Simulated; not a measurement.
## Molecular dynamics, with input and output: CH$_{4}$OSi (part 3 of 3)

Continued. System: CH$_{4}$OSi (disordered cell, 35 atoms in the cell). Method: DFT PBE, scalar-relativistic, plane waves, PAW, no spin polarisation; cutoff 420 eV, 1×1×1 k-mesh, Fermi–Dirac smearing of 0.02 eV. It belongs to a series of runs on one base structure; here: dynamics from the start.

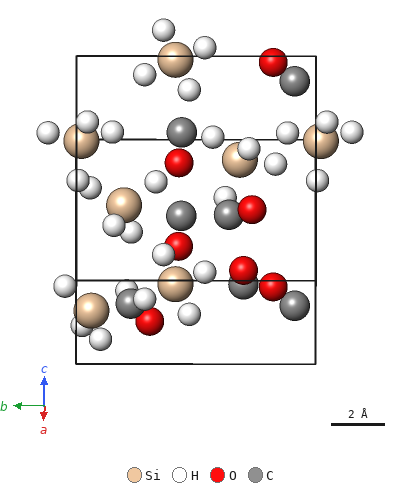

Figure 1. The geometry at step 231 of the log (spheres-only view of the cell of the calculation, seen at an oblique angle).

Trajectory as extended XYZ, continued
```
35
Lattice="9.0856 0.0000 0.0000 0.0000 9.0856 0.0000 0.0000 0.0000 9.0856" Properties=species:S:1:pos:R:3:forces:R:3 step=162 time_fs=81.0 energy=-7578.78241 temperature=215.7
Si    5.3130    2.8387    6.9010    0.3023  -0.5265  -0.5462
H     3.8887    2.2716    6.6550    0.8639   0.4689   0.0451
H     6.0897    3.1766    5.6034   -0.6664  -0.1112   0.5741
H     5.3008    4.0435    7.7852   -0.1144  -0.0942  -0.0757
H     6.1603    1.7546    7.5424   -0.3250   0.2699  -0.0337
Si    7.9673    8.4663    1.7854    0.3522   0.5216   0.7052
H     7.6665    9.4320    2.9198   -0.3414  -0.0554  -0.5138
H     7.5145    7.1621    2.3008    0.0675  -0.4069  -0.0024
H     7.2367    8.6996    0.4844    0.3410   0.2071   0.2756
H     9.4813    8.5901    1.8036   -0.4320  -0.2738  -0.4787
Si    0.7426    5.2351    0.1850   -0.3382   0.2167  -0.0960
H     1.0602    5.6660    1.5631    0.2511  -0.2165   0.2224
H    -0.0174    3.9776    0.0782   -0.1574  -0.2416   0.1738
H     0.0048    6.3412   -0.4092   -0.7186   0.4889  -0.1209
H     1.8489    5.2050   -0.7552    0.9253  -0.2838  -0.1620
Si    1.0039    8.9967    5.9556   -0.2473  -0.1235   2.1165
H    -0.3235    9.4410    6.5291    0.1953  -0.1266  -0.2458
H     1.4279    7.7594    6.7478   -0.1460   0.3417  -0.5338
H     0.9593    8.8612    4.5468   -0.1160  -0.4225  -1.4223
H     1.9776   10.0553    6.2663    0.2708   0.2694   0.0549
Si    4.9069    7.2466    4.8973    0.1249   0.6286  -0.5189
H     5.2563    8.3484    5.8366   -0.0982   0.1575  -0.0407
H     4.0850    6.2858    5.6143   -0.3032  -0.5779   0.3097
H     4.1317    7.7234    3.6909    0.1336   0.0467   0.2944
H     6.1862    6.6913    4.4040    0.1158  -0.2697  -0.0079
O     1.3338    2.4145    3.5141    1.8715   1.8801  -0.2335
C     2.1536    3.2306    3.4176   -1.8842  -1.8284   0.2575
O     4.8437    6.2315    0.2948    0.6702  -0.8859  -0.2920
C     4.2087    7.1211    0.5639   -0.6149   0.8030   0.3731
O     4.8642    2.5487    2.1207    0.1098  -0.0340  -0.0190
C     5.9722    2.7671    2.2430   -0.0365   0.0553  -0.0044
O     2.0804    1.6115    0.5104    0.4141  -0.5429  -0.3497
C     2.6923    0.8095   -0.0273   -0.4296   0.6508   0.2972
O     0.1683    5.2187    4.8442    0.2461   0.1944  -0.6551
C    -0.2766    4.9646    5.8502   -0.2861  -0.1793   0.6528
35
Lattice="9.0856 0.0000 0.0000 0.0000 9.0856 0.0000 0.0000 0.0000 9.0856" Properties=species:S:1:pos:R:3:forces:R:3 step=185 time_fs=92.5 energy=-7578.71382 temperature=225.8
Si    5.3028    2.8267    6.8709   -0.4440   1.7674   0.6645
H     3.8738    2.4432    6.8034   -0.1288  -0.0917  -0.2913
H     5.8821    3.3730    5.6201   -0.0047  -0.2691  -0.2676
H     5.3851    3.9882    7.8629   -0.0975  -0.3719  -0.3710
H     6.0530    1.7930    7.5106    0.7260  -1.0524   0.2238
Si    7.9472    8.4640    1.7563    0.2621   2.0842   0.7491
H     7.3822    9.6452    2.6340    0.4500  -0.9359  -0.4926
H     7.6474    7.2165    2.3813   -0.3864  -1.1096   0.4430
H     7.2747    8.6409    0.4664   -0.0354  -0.1222  -0.5171
H     9.4465    8.5930    1.7208   -0.2810   0.0373  -0.1913
Si    0.7750    5.2667    0.1517   -0.3605   0.8127   0.2591
H     1.1377    5.6533    1.5758   -0.2951  -0.1063  -0.3563
H    -0.1791    4.1380    0.1036    0.2285  -0.4717   0.0838
H    -0.0528    6.3321   -0.5451    0.4246   0.0062   0.3101
H     2.0868    5.1276   -0.5293   -0.0503  -0.2847  -0.2616
Si    0.9885    8.9505    5.9733   -0.5599   0.7217   0.2594
H    -0.4105    9.3723    6.4126    0.3099  -0.6121  -0.0821
H     1.5581    7.6936    6.5090   -0.1988  -0.1932   0.1449
H     1.0112    8.9215    4.4949    0.0847  -0.0191  -0.1819
H     1.7752   10.0795    6.5330    0.3117   0.0554  -0.2157
Si    4.9204    7.2578    4.8783   -0.4754  -0.9580  -0.5617
H     5.1692    8.3457    5.8068    0.2471   0.6022   0.3811
H     4.1600    6.1992    5.5839   -0.0842  -0.1331   0.2688
H     3.9228    7.6938    3.8104    0.6922  -0.0206   0.0831
H     6.2011    6.5572    4.4482   -0.4096   0.4988  -0.1357
O     1.3226    2.4537    3.4704   -1.0783  -0.9648   0.0316
C     2.1535    3.2082    3.4337    1.0400   1.0276   0.0124
O     4.8672    6.2364    0.2372    0.4726  -0.4991  -0.2509
C     4.1967    7.0612    0.6172   -0.4180   0.4745   0.3289
O     4.8243    2.6244    2.1491    0.0596  -0.0727  -0.0499
C     5.9524    2.7539    2.1602    0.0174   0.1246   0.0041
O     2.0842    1.6199    0.5024   -0.6567   0.9879   0.6432
C     2.6398    0.7997   -0.0297    0.6754  -0.9083  -0.6418
O     0.1712    5.2067    4.8468    0.6855   0.3512  -1.5640
C    -0.2968    5.0071    5.8452   -0.7230  -0.3552   1.5416
35
Lattice="9.0856 0.0000 0.0000 0.0000 9.0856 0.0000 0.0000 0.0000 9.0856" Properties=species:S:1:pos:R:3:forces:R:3 step=208 time_fs=104.0 energy=-7578.71911 temperature=213.2
Si    5.3133    2.8564    6.8636    0.2593  -0.3109   1.1880
H     3.8876    2.6043    6.7589   -0.7864  -0.3688   0.0095
H     5.6759    3.3010    5.5343    0.5562   0.3149  -0.6413
H     5.4313    3.8901    7.9461    0.2145   0.0016  -0.2910
H     6.0611    1.6180    7.3288   -0.1967   0.3463  -0.2881
Si    7.9178    8.4879    1.7497   -0.6230  -1.1281  -1.1398
H     7.1908    9.6180    2.3662    0.0360   0.0613   0.3166
H     7.6075    7.1122    2.4327    0.3596   1.0584  -0.3911
H     7.4036    8.4071    0.2895    0.0580  -0.0330   0.7807
H     9.3534    8.7594    1.5128    0.2020  -0.0152   0.4210
Si    0.8059    5.3040    0.1337   -0.4054  -0.8314   0.9482
H     1.0588    5.6348    1.5894    0.0897   0.1478  -0.3590
H    -0.0953    4.0792    0.2471    0.1251   0.4735  -0.2791
H     0.1352    6.4494   -0.5443    0.1354  -0.0778  -0.0662
H     2.0773    4.8160   -0.4707    0.0231   0.2474  -0.2004
Si    0.9698    8.9219    5.9922    0.1214   0.7519  -1.4079
H    -0.5188    8.8869    6.2825    0.4315   0.2513   0.0628
H     1.5435    7.6686    6.4727    0.2657  -0.4542   0.2546
H     1.1408    8.9248    4.4057   -0.1346   0.0585   1.4151
H     1.7802   10.0988    6.6055   -0.7383  -0.6468  -0.4257
Si    4.9118    7.2544    4.8834    0.4275   0.2011  -0.1940
H     5.1650    8.4361    5.7871    0.0754  -0.2446  -0.1755
H     4.3080    6.1575    5.6657   -0.2441  -0.1357   0.0848
H     4.0836    7.7028    3.7362   -0.2956   0.0068   0.0233
H     6.1559    6.7200    4.2283   -0.0222   0.1423   0.3143
O     1.3431    2.4539    3.4346   -1.0621  -1.0161  -0.0434
C     2.1414    3.2432    3.4529    1.0130   1.0916   0.0931
O     4.9118    6.2384    0.2072   -1.2876   1.4415   0.7818
C     4.1854    7.0220    0.6453    1.3171  -1.4663  -0.7295
O     4.7716    2.6920    2.1646    1.6450  -0.0050  -0.1503
C     5.9192    2.7359    2.0995   -1.5684   0.0707   0.0997
O     2.0602    1.6204    0.5096   -0.1988   0.3430   0.2137
C     2.6208    0.7957   -0.0255    0.2631  -0.2725  -0.1937
O     0.1744    5.2072    4.8367   -0.4480  -0.0856   0.8930
C    -0.2835    5.0627    5.8750    0.3926   0.0819  -0.9242
35
Lattice="9.0856 0.0000 0.0000 0.0000 9.0856 0.0000 0.0000 0.0000 9.0856" Properties=species:S:1:pos:R:3:forces:R:3 step=231 time_fs=115.5 energy=-7578.65677 temperature=205.8
Si    5.3337    2.8766    6.8735    0.9068  -0.8461  -0.9173
H     3.8733    2.5362    6.7779    0.1634   0.1392   0.2184
H     5.7429    3.4316    5.4961   -0.1888  -0.1572   0.6447
H     5.6874    3.9002    7.9202   -0.1570  -0.3318  -0.1086
H     6.1490    1.5194    7.0020   -0.6662   1.1862   0.1540
Si    7.9063    8.5024    1.7171   -0.1753  -2.1119  -0.0220
H     7.1716    9.5077    2.4366   -0.5752   0.6964   0.3541
H     7.7896    7.1600    2.4854    0.1118   0.7633  -0.3199
H     7.3653    8.1604    0.3606   -0.0128   0.3602   0.0671
H     9.3106    8.8505    1.6412    0.6922   0.2463  -0.0924
Si    0.8260    5.3288    0.1575   -0.2640  -1.1962  -0.4414
H     1.1830    5.7783    1.4883    0.3429   0.0994   0.7439
H    -0.2225    4.2183    0.2569    0.3128   0.5684  -0.0896
H     0.4278    6.4980   -0.5971   -0.5536   0.6033  -0.3483
H     1.9793    4.8011   -0.6311    0.1403  -0.1195   0.2012
Si    0.9525    8.8972    6.0032    1.4570   0.3831  -0.4635
H    -0.4588    8.6698    6.2454   -0.8020   0.2324   0.0835
H     1.6343    7.7189    6.6156    0.1397   0.0324  -0.0908
H     1.3055    9.0233    4.5342   -0.2954  -0.3030   0.3258
H     1.5912   10.1600    6.5685   -0.5445  -0.3670   0.0475
Si    4.9042    7.2698    4.8694    0.1938   0.7350   0.6056
H     5.1860    8.5543    5.6787   -0.4003  -0.7521  -0.1142
H     4.4524    6.0579    5.6511   -0.0595   0.4496  -0.1250
H     4.0433    7.6547    3.7358   -0.4404  -0.0831  -0.0933
H     6.2002    6.9962    4.2697    0.6348  -0.3772  -0.2393
O     1.3728    2.4224    3.3808    1.6529   1.9486   0.1656
C     2.1316    3.2961    3.4574   -1.6948  -1.8819  -0.1120
O     4.9500    6.2960    0.1887    0.4097  -0.3718  -0.2522
C     4.1968    7.0162    0.6259   -0.4016   0.3268   0.2879
O     4.7636    2.7373    2.1825   -0.3853  -0.0575   0.0086
C     5.8861    2.7384    2.0390    0.4606   0.1137  -0.0550
O     2.0330    1.6183    0.5015    0.8045  -1.0598  -0.7156
C     2.6358    0.8010   -0.0374   -0.7406   1.1280   0.7108
O     0.1732    5.1935    4.8279   -1.0395  -0.1880   2.4606
C    -0.2599    5.0910    5.9000    0.9735   0.1915  -2.4789
35
Lattice="9.0856 0.0000 0.0000 0.0000 9.0856 0.0000 0.0000 0.0000 9.0856" Properties=species:S:1:pos:R:3:forces:R:3 step=254 time_fs=127.0 energy=-7578.73149 temperature=224.2
Si    5.3684    2.8677    6.8617   -0.8362   1.0524  -0.5270
H     3.8490    2.6214    7.0548    0.8728   0.1240  -0.4027
H     5.7790    3.7108    5.6360   -0.4687  -0.6505   0.3498
H     5.7835    3.7534    7.9513    0.1578   0.1383   0.5616
H     6.1161    1.6271    6.9023    0.3326  -0.6766  -0.0049
Si    7.8895    8.5026    1.6837    0.3699   0.6990   1.3815
H     7.0556    9.5159    2.4552    0.2357  -0.3341  -0.2825
H     8.0209    7.2929    2.5167   -0.1384  -0.3745   0.0968
H     7.2882    8.2129    0.4185   -0.4597  -0.2053  -1.0235
H     9.2778    9.0099    1.5528    0.0045   0.1487  -0.1625
Si    0.8305    5.3619    0.1639    0.2953   0.0835  -0.7954
H     1.4599    5.7738    1.4263   -0.1755   0.0935   0.5039
H    -0.3782    4.5264    0.2133   -0.0531  -0.5676   0.3789
H     0.2919    6.4961   -0.6153    0.1782   0.4852   0.0239
H     1.9736    4.7751   -0.6174   -0.2784  -0.1348  -0.0327
Si    0.9556    8.8642    6.0088   -0.7299  -0.4500   0.9693
H    -0.5269    8.7443    6.2900    0.2665  -0.4036  -0.2681
H     1.7702    7.8151    6.7207   -0.2015   0.1346  -0.2648
H     1.2636    9.0011    4.6083    0.1440  -0.1852  -0.9315
H     1.1874   10.1520    6.6130    0.4817   0.8974   0.4163
Si    4.8844    7.3116    4.8465   -0.8361  -0.1695   0.3897
H     4.8559    8.4726    5.7695   -0.0062   0.2962  -0.0550
H     4.4927    6.1601    5.7231    0.0479  -0.0431  -0.1991
H     3.8156    7.4732    3.7734    0.5494  -0.0274   0.2143
H     6.2677    7.1250    4.3809    0.1918  -0.0641  -0.3303
O     1.4297    2.3894    3.3204    0.6472   0.9150   0.1687
C     2.1097    3.2990    3.4692   -0.6783  -0.8671  -0.0994
O     4.9614    6.3568    0.1493    0.9176  -0.7896  -0.5834
C     4.1915    7.0254    0.6220   -0.9120   0.7389   0.6018
O     4.7522    2.7500    2.1967   -2.2346  -0.0950   0.2974
C     5.8566    2.7692    2.0326    2.3079   0.1578  -0.3383
O     2.0154    1.5939    0.4804    0.1985  -0.1813  -0.1559
C     2.6922    0.8417   -0.0403   -0.1238   0.2534   0.1169
O     0.1355    5.1434    4.8579    0.3299   0.1144  -1.0158
C    -0.2573    5.0836    5.9115   -0.3967  -0.1129   1.0024
35
Lattice="9.0856 0.0000 0.0000 0.0000 9.0856 0.0000 0.0000 0.0000 9.0856" Properties=species:S:1:pos:R:3:forces:R:3 step=277 time_fs=138.5 energy=-7578.84826 temperature=275.5
Si    5.4142    2.8746    6.8734   -0.3975   0.5722   0.1387
H     3.9421    2.7623    6.9559   -0.2496  -0.3263   0.1432
H     5.5884    3.6845    5.6569    0.3818   0.1367  -0.3200
H     5.8839    3.5985    8.0700    0.1228   0.2330   0.1823
H     6.1267    1.6066    6.8352    0.1907  -0.6274  -0.1606
Si    7.8763    8.5034    1.6615    0.0689   0.8438  -0.6541
H     6.9447    9.4516    2.3798    0.3878  -0.1558   0.0247
H     8.0146    7.2505    2.4234    0.1874  -0.2207   0.1464
H     7.2267    8.2532    0.3533   -0.2185  -0.2353  -0.1165
H     9.1829    9.1506    1.2093   -0.4426  -0.2637   0.6225
Si    0.8282    5.4353    0.1748    0.1903   0.6037   0.7634
H     1.4160    5.6346    1.6149   -0.2535   0.0176  -1.0746
H    -0.3575    4.6058    0.3659   -0.5426  -0.3213   0.0500
H     0.3460    6.7671   -0.4486    0.5233  -0.7299   0.3294
H     1.7635    4.6178   -0.6661    0.0615   0.3546  -0.0092
Si    0.9112    8.8403    6.0200   -0.0333  -0.4791   0.5850
H    -0.5677    8.5041    6.1569    0.5018   0.0094   0.0216
H     1.8163    7.7405    6.6139   -0.5556   0.5826  -0.1625
H     1.2526    8.8970    4.5886    0.0364   0.1629  -0.3158
H     1.1507   10.1585    6.7140    0.0083  -0.2660  -0.2259
Si    4.8716    7.3427    4.8305   -0.0722  -1.0636  -0.5544
H     4.7018    8.5480    5.6257    0.1117   0.6731   0.2675
H     4.6571    6.1752    5.7667    0.0132   0.2082  -0.2649
H     3.8174    7.3323    3.7372    0.3171  -0.0259   0.3031
H     6.2430    7.1852    4.1919   -0.4257   0.1970   0.2680
O     1.4419    2.3830    3.2478   -1.2979  -1.7870  -0.5410
C     2.0613    3.2682    3.5292    1.2949   1.8094   0.6140
O     4.9721    6.4041    0.1348   -0.7757   0.6028   0.4467
C     4.1652    7.0536    0.6230    0.7545  -0.6669  -0.4435
O     4.7449    2.7995    2.1578    0.2838  -0.0310  -0.0530
C     5.8797    2.8166    2.0737   -0.2286   0.0899   0.0327
O     1.9965    1.5758    0.4589   -0.7319   0.7168   0.4967
C     2.7525    0.9149   -0.0490    0.8614  -0.6384  -0.5413
O     0.0765    5.0931    4.8966    0.7364   0.1174  -2.5755
C    -0.2558    5.0646    5.9586   -0.8087  -0.0930   2.5771
35
Lattice="9.0856 0.0000 0.0000 0.0000 9.0856 0.0000 0.0000 0.0000 9.0856" Properties=species:S:1:pos:R:3:forces:R:3 step=300 time_fs=150.0 energy=-7578.70668 temperature=257.6
Si    5.4307    2.9054    6.8601    1.4401  -1.5650  -0.2627
H     4.0189    2.6220    6.9258   -0.9852   0.1564   0.1401
H     5.7710    3.6499    5.6195    0.0011   0.3027   0.1015
H     5.9991    3.4626    8.1379   -0.1499   0.0577  -0.3182
H     6.0362    1.4706    6.6142   -0.2471   1.0591   0.3278
Si    7.8442    8.5011    1.6336    0.2293  -0.4334  -0.5713
H     7.1104    9.4373    2.5057   -0.3524  -0.0003   0.1783
H     8.1126    7.1760    2.3064    0.0361   0.3551   0.0233
H     7.0742    8.1262    0.3694    0.2689   0.3987   0.4452
H     9.1141    9.2301    1.3022   -0.1492  -0.2887  -0.0493
Si    0.8088    5.4954    0.2080   -0.1519  -0.1346   0.9102
H     1.3801    5.6785    1.5943    0.1839  -0.2062  -0.2718
H    -0.4619    4.7012    0.4973    0.2507   0.5076  -0.4397
H     0.7226    6.9201   -0.2704   -0.3351  -0.3658  -0.1903
H     1.6919    4.6781   -0.6779    0.0448   0.1017   0.0426
Si    0.8527    8.8282    6.0001    1.6711   0.9749  -0.1587
H    -0.4744    8.2956    6.0310   -1.2281  -0.1067   0.2074
H     1.7320    7.7642    6.5498    0.1462  -0.0685   0.0284
H     1.2342    9.0519    4.5493   -0.1055  -0.0029   0.4192
H     1.1685   10.1193    6.8203   -0.5449  -0.8161  -0.5998
Si    4.8606    7.3258    4.8117    0.6027   0.2000  -0.2091
H     4.6952    8.6906    5.4355    0.1586  -0.3372  -0.1102
H     4.8311    6.2290    5.8080   -0.0542  -0.0054   0.1886
H     3.8398    7.1251    3.7964   -0.7509  -0.0910  -0.2939
H     6.1120    7.1738    3.9778   -0.0272   0.2061   0.4339
O     1.4302    2.3672    3.1883   -0.6468  -0.8674  -0.4031
C     2.0027    3.2406    3.6066    0.6777   0.9069   0.4653
O     4.9753    6.4497    0.1395    0.0622  -0.1282  -0.0910
C     4.1652    7.0240    0.6871   -0.1332   0.0588   0.0707
O     4.7389    2.8564    2.0733    1.4406  -0.0402   0.0978
C     5.8841    2.8407    2.1615   -1.4078   0.0936  -0.0951
O     1.9880    1.5539    0.4626   -0.8099   0.6713   0.5584
C     2.7789    0.9746   -0.0884    0.9416  -0.6342  -0.5763
O    -0.0215    5.0322    4.9090   -0.7698   0.1424   2.8477
C    -0.3012    5.0737    6.0374    0.6936  -0.1012  -2.8460
```

Results in brief

| quantity | value |
| --- | --- |
| outcome | finished |
| mean temperature over the second half | 234 K |
| trajectory | 300 steps, 150 fs |
| ensemble | nvt_langevin |
| temperature in the input | 250.0 K |
| time step | 0.5 fs |
| electrons treated | 90 |
| potential energy (free energy of the electrons) (last step) | −7578.7067 eV |
| Fermi energy (last step) | −1.901 eV |
| largest force (length of the vector) (last step) | 2.953 eV/Å |
| hardware | 1 thread of AMD EPYC (Zen 4), 16 GiB of memory available, shared host |
| wall time | 9.8 min |
| peak memory | 0.66 GiB |

Remarks

The input asks for low accuracy. The k-point mesh may be coarse for a cell of this size, so the results may not be converged. So short a trajectory is not equilibrated. The logged temperature at the start can lie below the typed one, since it is counted over all degrees of freedom.
